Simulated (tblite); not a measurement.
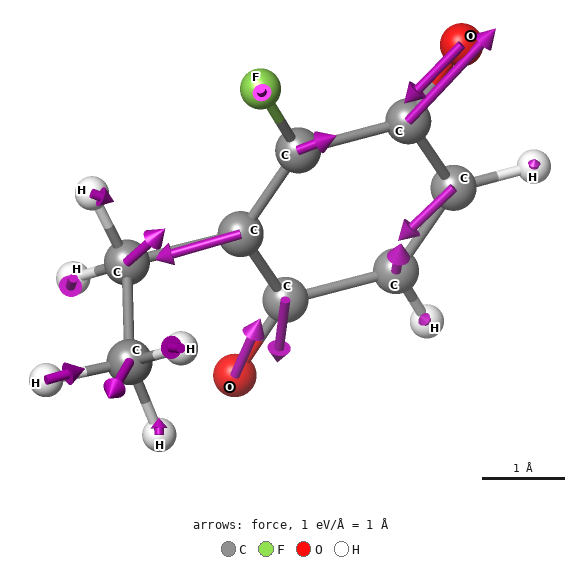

Starting geometry of C8H7FO2 with the computed forces as purple arrows. A ball-and-stick model, seen from a free direction.

These are results of GFN2-xTB geometry optimisation, gas phase in tblite 0.8.0, not measurements. 

### Is this structure relaxed? If not, where do the atoms go?

It isn't relaxed: the largest force vector, on a C atom, is 1.60 eV/Å. The final displacements have little in common with the starting forces (cosine between the two patterns 0.23). The atom that moves furthest after the best rigid fit is an H atom (0.096 Å). By element the largest moves are H 0.096 Å, O 0.061 Å, C 0.055 Å, F 0.031 Å. Some distances before and after: C–C 1.520 → 1.496 Å, C–H 1.106 → 1.086 Å, C–O 1.229 → 1.211 Å, C–H 1.078 → 1.091 Å. Among the angles between lasting bonds that change: O–C–C 119.9° → 122.9°, C–C–C 117.2° → 114.2°, C–C–C 123.0° → 125.1°. The energy falls by 2.00 kcal/mol in 48 geometry steps. Cost: 0.54 s on 1 thread of Arm Neoverse N1, with other jobs on the host.
